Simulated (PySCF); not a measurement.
# C5H6NO−: a tour of settings, part 2 of 2

PySCF 2.14.0. Atoms count from 0.

## 5. Spin-spin couplings: WP04/6-31G*

What the job is given:

```
{"job": {"kind": "j", "xc": "WP04", "basis": "6-31G*"}, "charge": -1, "multiplicity": 1}
C      1.239688    -0.782555    -0.324685
C      0.225512     0.304110    -0.068704
C      0.681685     1.597807     0.102118
N      1.056349     2.680506     0.295686
C     -1.190428     0.080430    -0.579644
C     -1.050087    -0.203389     0.891686
O     -1.013132    -1.352626     1.419797
H      2.213431    -0.507908     0.082928
H      0.884611    -1.683877     0.183686
H      1.357043    -0.998568    -1.392113
H     -1.306739    -0.764975    -1.248305
H     -1.736312     0.964757    -0.893846
H     -1.366009     0.666773     1.513668
```

With the program's defaults for keys left out, this is: WP04/6-31G* indirect spin-spin coupling, non-relativistic, gas phase.

What it wrote:

```text
coarse grid: 11304 points
cycle   1  E = -331.2880664741  dE =  1.020e+00  |g| = 1.254e+00  |ddm| = 3.852e+00
cycle   2  E = -328.1972969222  dE =  3.091e+00  |g| = 3.393e+00  |ddm| = 1.122e+01
cycle   3  E = -331.4904368382  dE = -3.293e+00  |g| = 6.978e-01  |ddm| = 1.088e+01
cycle   4  E = -331.5866903957  dE = -9.625e-02  |g| = 4.609e-01  |ddm| = 1.475e+00
cycle   5  E = -331.6175324742  dE = -3.084e-02  |g| = 2.681e-01  |ddm| = 5.785e-01
cycle   6  E = -331.6336465565  dE = -1.611e-02  |g| = 5.104e-02  |ddm| = 2.728e-01
cycle   7  E = -331.6342594460  dE = -6.129e-04  |g| = 1.603e-02  |ddm| = 6.545e-02
cycle   8  E = -331.6343259975  dE = -6.655e-05  |g| = 1.724e-03  |ddm| = 2.081e-02
cycle   9  E = -331.6343264997  dE = -5.022e-07  |g| = 9.096e-04  |ddm| = 2.948e-03
final grid: 110472 points
cycle  10  E = -331.5572426080  dE = -3.499e-05  |g| = 7.949e-03  |ddm| = 3.777e-02
cycle  11  E = -331.5572148086  dE =  2.780e-05  |g| = 1.365e-02  |ddm| = 2.339e-02
cycle  12  E = -331.5572563457  dE = -4.154e-05  |g| = 3.801e-03  |ddm| = 1.675e-02
cycle  13  E = -331.5572592906  dE = -2.945e-06  |g| = 7.695e-04  |ddm| = 4.049e-03
cycle  14  E = -331.5572594068  dE = -1.162e-07  |g| = 2.406e-04  |ddm| = 8.086e-04
cycle  15  E = -331.5572594178  dE = -1.091e-08  |g| = 1.006e-04  |ddm| = 3.890e-04
cycle  16  E = -331.5572594204  dE = -2.655e-09  |g| = 1.519e-05  |ddm| = 1.522e-04
cycle  17  E = -331.5572594205  dE = -5.298e-11  |g| = 7.309e-06  |ddm| = 2.742e-05
converged SCF energy = -331.5572594205

Indirect spin-spin couplings (Hz)
  i      j    bonds     total        FC       PSO       DSO        SD
  0 C    1 C    1     65.915    66.360    -0.709     0.265         -
  0 C    2 C    2     -0.969    -0.930    -0.065     0.026         -
  0 C    3 N    3     -1.022    -1.052    -0.045     0.031     0.044
  0 C    4 C    2     -0.960    -0.915    -0.044    -0.000         -
  0 C    5 C    2     -0.154    -0.221     0.041     0.026         -
  0 C    6 O    3     -1.567    -1.777     0.218    -0.008         -
  0 C    7 H    1    146.626   144.947     0.917     0.762         -
  0 C    8 H    1    156.608   155.271     0.533     0.805         -
  0 C    9 H    1    147.792   146.061     0.967     0.764         -
  0 C   10 H    3      4.430     4.319    -0.015     0.126         -
  0 C   11 H    3      2.376     2.507     0.283    -0.413         -
  0 C   12 H    3     -0.492    -0.409     0.288    -0.370         -
  1 C    2 C    1    102.490   105.150    -2.993     0.333         -
  1 C    3 N    2      3.363     2.411     0.932     0.058    -0.038
  1 C    4 C    1     26.723    25.852     0.592     0.278         -
  1 C    5 C    1     -2.153    -2.117    -0.331     0.295         -
  1 C    6 O    2     -2.954    -2.981     0.026     0.002         -
  1 C    7 H    2     -4.255    -4.286     0.019     0.013         -
  1 C    8 H    2     -7.135    -7.400     0.143     0.122         -
  1 C    9 H    2     -4.924    -4.959     0.038    -0.003         -
  1 C   10 H    2     -3.835    -4.206     0.416    -0.045         -
  1 C   11 H    2     -3.642    -4.016     0.467    -0.093         -
  1 C   12 H    2      2.215     2.181    -0.068     0.102         -
  2 C    3 N    1    -18.447   -15.497     1.738    -0.030    -4.659
  2 C    4 C    2     -2.834    -2.824    -0.038     0.028         -
  2 C    5 C    2     -1.257    -1.237    -0.082     0.061         -
  2 C    6 O    3      0.232     0.275    -0.074     0.030         -
  2 C    7 H    3      3.557     3.475    -0.173     0.255         -
  2 C    8 H    3      5.065     5.169     0.203    -0.307         -
  2 C    9 H    3      0.451     0.513     0.054    -0.116         -
  2 C   10 H    3      1.994     2.082     0.249    -0.337         -
  2 C   11 H    3      4.366     4.282    -0.132     0.215         -
  2 C   12 H    3      2.234     2.085    -0.172     0.320         -
  3 N    4 C    3     -1.649    -1.320    -0.424     0.030     0.064
  3 N    5 C    3     -0.333    -0.393    -0.132     0.018     0.173
  3 N    6 O    4      0.289     0.261     0.344    -0.017    -0.298
  3 N   10 H    4     -0.320    -0.258    -0.265     0.164     0.039
  3 N   11 H    4     -0.218    -0.112    -0.044     0.048    -0.110
  4 C    5 C    1     35.919    37.012    -1.365     0.272         -
  4 C    6 O    2     -1.131    -2.560     1.398     0.031         -
  4 C    7 H    3      4.533     4.691     0.281    -0.439         -
  4 C    8 H    3     -0.255    -0.304     0.056    -0.007         -
  4 C    9 H    3      4.099     4.056     0.019     0.024         -
  4 C   10 H    1    172.834   171.331     0.515     0.987         -
  4 C   11 H    1    165.517   163.915     0.641     0.961         -
  4 C   12 H    2     14.012    14.182    -0.056    -0.114         -
  5 C    6 O    1     18.132    10.689     7.566    -0.123         -
  5 C    7 H    3     -0.205    -0.148     0.151    -0.208         -
  5 C    8 H    3      2.272     2.166    -0.151     0.257         -
  5 C    9 H    3      2.352     2.452     0.170    -0.270         -
  5 C   10 H    2     -3.640    -3.536     0.023    -0.127         -
  5 C   11 H    2     -1.857    -1.691    -0.039    -0.127         -
  5 C   12 H    1    195.320   194.161    -0.154     1.313         -
  6 O   10 H    3     -0.056    -0.178     0.082     0.040         -
  6 O   11 H    3      0.397    -0.191     0.300     0.288         -
  6 O   12 H    2     -5.132    -5.770     0.384     0.255         -
  7 H    8 H    2    -19.256   -18.182     1.131    -2.205         -
  7 H    9 H    2    -16.294   -15.258     1.341    -2.378         -
  7 H   10 H    4     -0.598     0.009     0.960    -1.567         -
  7 H   11 H    4      0.430     1.072     1.120    -1.761         -
  7 H   12 H    4     -0.601    -0.135     0.712    -1.179         -
  8 H    9 H    2    -16.101   -15.102     1.214    -2.213         -
  8 H   10 H    4      0.182    -0.028    -0.530     0.740         -
  8 H   11 H    4     -0.912    -0.238     1.122    -1.796         -
  8 H   12 H    4     -0.728    -0.129     0.855    -1.454         -
  9 H   11 H    4      0.253     0.695     0.596    -1.038         -
  9 H   12 H    4     -0.218     0.442     1.173    -1.833         -
 10 H   11 H    2     -8.818    -7.718     1.495    -2.595         -
 10 H   12 H    3      3.704     4.797     1.543    -2.636         -
 11 H   12 H    3      3.442     3.438    -0.238     0.241         -
```

Run time: 11 s. Hardware: 1 thread of Arm Neoverse V1, shared host; peak memory 0.57 GiB.

This basis has no tight s functions, so the Fermi-contact terms are rough.

Couplings of 1 Hz or more, nine at most for each number of bonds, with means over like pairs (isotopes 13C, 1H, 15N, 17O):

```tsv
pair	bonds	J (Hz)	Fermi contact (Hz)	dihedral (°)
C5–H12	1	195.3	194.2	–
C4–H10	1	172.8	171.3	–
C4–H11	1	165.5	163.9	–
C0–H7	1	150.3	148.8	–
C1–C2	1	102.5	105.2	–
C0–C1	1	65.9	66.4	–
C4–C5	1	35.9	37.0	–
C1–C4	1	26.7	25.9	–
C2–N3	1	-18.4	-15.5	–
H7–H8	2	-17.2	-16.2	–
C4–H12	2	14.0	14.2	–
H10–H11	2	-8.8	-7.7	–
C1–H7	2	-5.4	-5.5	–
O6–H12	2	-5.1	-5.8	–
C1–H10	2	-3.8	-4.2	–
C1–H11	2	-3.6	-4.0	–
C5–H10	2	-3.6	-3.5	–
C1–N3	2	3.4	2.4	–
C0–H10	3	4.4	4.3	-11
C2–H11	3	4.4	4.3	7
H10–H12	3	3.7	4.8	-156
H11–H12	3	3.4	3.4	-12
C2–H7	3	3.0	3.1	–
C4–H7	3	2.8	2.8	–
C0–H11	3	2.4	2.5	-148
C2–H12	3	2.2	2.1	3
C2–H10	3	2.0	2.1	143
```

The spin-dipole term was solved for some atoms only; pairs without it lack that part.

The response was solved for the nuclei of C, H, N alone, so couplings that need other nuclei can be missing.

Quadrupole couplings from the field gradients of the same density:

```tsv
atom	isotope	eQq/h (MHz)	η
O6	17O	-8.808	0.62
N3	14N	-2.492	0.93
```

Joined with the shifts from before (PBE0/pcSseg-1, unscaled), the couplings predict the line list below for 400 MHz.

1H NMR δ 5.71 (t, J = 3.6 Hz, 1H), 1.04 (s, 3H), 0.64 (dd, J = 8.8, 3.4 Hz, 1H), -0.67 (dd, J = 8.8, 3.7 Hz, 1H).

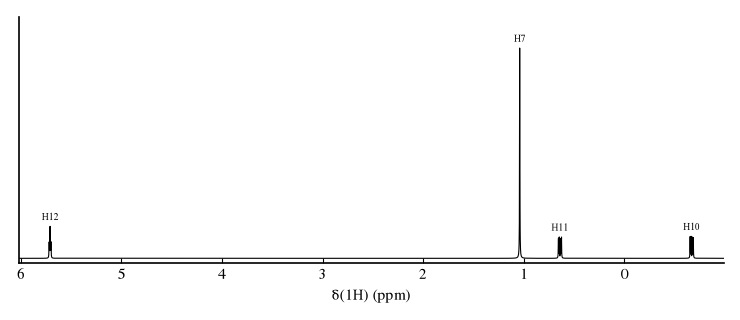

Simulated proton spectrum at 400 MHz, by exact diagonalisation of each spin system; lines 1.2 Hz wide, exchangeable protons uncoupled.

## 6. Excited states and response: B3LYP/cc-pVDZ in methanol

The job, as its differences from that of step 5:

```diff
@@ -1,2 +1,2 @@
-{"job": {"kind": "j", "xc": "WP04", "basis": "6-31G*"}, "charge": -1, "multiplicity": 1}
+{"job": {"kind": "uv", "xc": "B3LYP", "basis": "cc-pVDZ", "solvent": "methanol", "nstates": 12, "ntriplets": 5, "tda": true}, "charge": -1, "multiplicity": 1}
 C      1.239688    -0.782555    -0.324685
```

Method: TDA B3LYP/cc-pVDZ, vertical, IEF-PCM methanol (non-equilibrium linear response), core orbitals frozen in the response.

What it wrote:

```text
coarse grid: 11304 points
cycle   1  E = -323.9685988412  dE =  1.014e+00  |g| = 9.760e-01  |ddm| = 7.050e+00
cycle   2  E = -323.3040062480  dE =  6.646e-01  |g| = 1.991e+00  |ddm| = 5.020e+00
cycle   3  E = -324.1494461842  dE = -8.454e-01  |g| = 2.572e-01  |ddm| = 3.767e+00
cycle   4  E = -324.1646006159  dE = -1.515e-02  |g| = 9.038e-02  |ddm| = 6.079e-01
cycle   5  E = -324.1664491684  dE = -1.849e-03  |g| = 2.803e-02  |ddm| = 1.772e-01
cycle   6  E = -324.1666406751  dE = -1.915e-04  |g| = 5.483e-03  |ddm| = 5.165e-02
cycle   7  E = -324.1666433226  dE = -2.648e-06  |g| = 4.240e-03  |ddm| = 1.225e-02
cycle   8  E = -324.1666473033  dE = -3.981e-06  |g| = 5.677e-04  |ddm| = 6.163e-03
final grid: 110472 points
cycle   9  E = -324.1879086245  dE = -2.407e-05  |g| = 4.693e-03  |ddm| = 5.276e-02
cycle  10  E = -324.1879055726  dE =  3.052e-06  |g| = 5.905e-03  |ddm| = 1.966e-02
cycle  11  E = -324.1879140921  dE = -8.520e-06  |g| = 1.382e-03  |ddm| = 1.072e-02
cycle  12  E = -324.1879144594  dE = -3.672e-07  |g| = 2.402e-04  |ddm| = 2.051e-03
cycle  13  E = -324.1879144689  dE = -9.527e-09  |g| = 1.235e-04  |ddm| = 4.733e-04
cycle  14  E = -324.1879144718  dE = -2.884e-09  |g| = 5.327e-05  |ddm| = 2.207e-04
cycle  15  E = -324.1879144724  dE = -6.285e-10  |g| = 5.344e-06  |ddm| = 8.444e-05
converged SCF energy = -324.1879144724

Static polarisability (au): isotropic 87.177, principal 67.484 78.448 115.600

Singlet excitations
state   eV       nm        f      main configurations
  1   4.5801    270.7   0.00016   H->L 0.92
  2   5.3629    231.2   0.06391   H->L+1 0.51, H-1->L+1 0.41
  3   5.5347    224.0   0.00893   H-1->L 0.80
  4   5.5584    223.1   0.01133   H->L+2 0.86
  5   5.9156    209.6   0.11145   H->L+3 0.35, H-1->L+1 0.33, H->L+1 0.14
  6   6.1143    202.8   0.09776   H->L+3 0.55, H-1->L+2 0.20, H-1->L+1 0.10
  7   6.6035    187.8   0.12203   H-1->L+2 0.66
  8   6.8324    181.5   0.03970   H-1->L+3 0.94
  9   7.1292    173.9   0.03996   H->L+4 0.86
 10   7.1899    172.4   0.03116   H->L+5 0.94
 11   7.5307    164.6   0.00823   H-2->L 0.54, H->L+7 0.22, H-2->L+1 0.11
 12   7.6369    162.3   0.03254   H->L+6 0.82, H->L+7 0.08

Triplet excitations (Tamm-Dancoff, eV): 4.1979 4.4325 5.3074 5.4335 5.4990
```

Wall time 13 s (1 thread of Arm Neoverse V1, shared host); peak memory 0.63 GiB.

Key values: HOMO -4.14 eV, LUMO 1.57 eV; lowest singlet 4.58 eV.

## 7. Side by side: NMR shifts

Shifts (ppm) of some atoms, chosen among heavy atoms and hydrogens apart, with basis size and wall time:

```tsv
run	C2	C4	C1	H12	H11	N3	O6	functions	time
PBE0/pcSseg-1	140.5	33.8	-0.6	5.71	0.64	261.6	150.0	149	15 s
OPBE/aug-pcSseg-1	136.4	35.2	5.5	6.19	1.05	231.7	159.1	236	54 s
```

## 8. Run by run: electronic excitations

Excitations and ground-state properties, with basis size and wall time:

```tsv
run	lowest singlet (eV)	brightest (eV)	f	gap (eV)	α (Å³)	functions	time
PBE0/def2-SVPD	4.05	4.05	0.025	5.04	12.04	191	22 s
B3LYP/cc-pVDZ in methanol	4.58	6.60	0.122	5.71	12.92	128	13 s
```

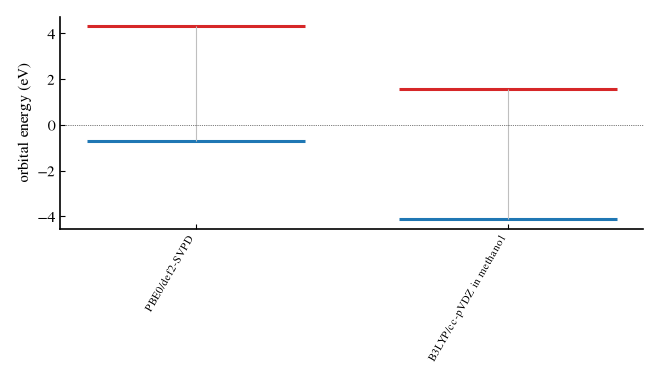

HOMO (blue) and LUMO (red) run by run.

## 9. Results

This closing draws on all 2 parts.

| quantity | value |
| --- | --- |
| 13C shifts against TMS (PBE0/pcSseg-1) | 140.5, 88.7, 33.8, 16.5, -0.6 ppm |
| 1H shifts against TMS (PBE0/pcSseg-1, means over atoms taken as alike) | 5.71, 1.04, 0.64, -0.67 ppm |
| 15N shifts against NH3 (PBE0/pcSseg-1) | 261.6 ppm |
| 17O shifts against H2O (PBE0/pcSseg-1) | 150.0 ppm |
| lowest singlet (PBE0/def2-SVPD) | 4.05 eV (306 nm), f = 0.025 |
| lowest triplet | 3.90 eV |
| largest coupling of the table (WP04/6-31G*) | 1J(C,H) C5–H12, 195.3 Hz |
| range of the shift of N3 | 231.7 to 261.6 ppm |
| range of the lowest singlet | 4.05 to 4.58 eV |

**Reading.** Single values in the summary come from the first run of each kind that ended normally (PBE0/pcSseg-1; PBE0/def2-SVPD; WP04/6-31G*), which need not be the best level. At PBE0/pcSseg-1: The widest tensor belongs to N3: span 435 ppm, with a paramagnetic part of -340 ppm. The first singlet state (HOMO→LUMO 0.98) lies at 4.05 eV and is weak. The lowest triplet lies 0.15 eV below the lowest singlet (triplets in Tamm-Dancoff, singlets in full TDDFT). The lowest singlet lies above −ε(HOMO); no detachment energy was computed, so the anion's states may not be bound. Of the pairs tabulated at WP04/6-31G*, C5–H12 couples most strongly (195.3 Hz; Fermi contact 194.2 Hz). Couplings across rotatable bonds belong to this one conformer; where others are populated, the observed values are averages. In ppm, N3 moves most: its shift spreads over 29.9 ppm, from 231.7 (OPBE/aug-pcSseg-1) to 261.6 (PBE0/pcSseg-1). The lowest singlet runs from 4.05 eV (PBE0/def2-SVPD) to 4.58 eV (B3LYP/cc-pVDZ in methanol), while the orbital gap spans 5.04 to 5.71 eV. The lowest state need not be the same one in every run. The runs solved for a few states only, so the brightest column depends on that window. Couplings from bases without tight functions are rough.
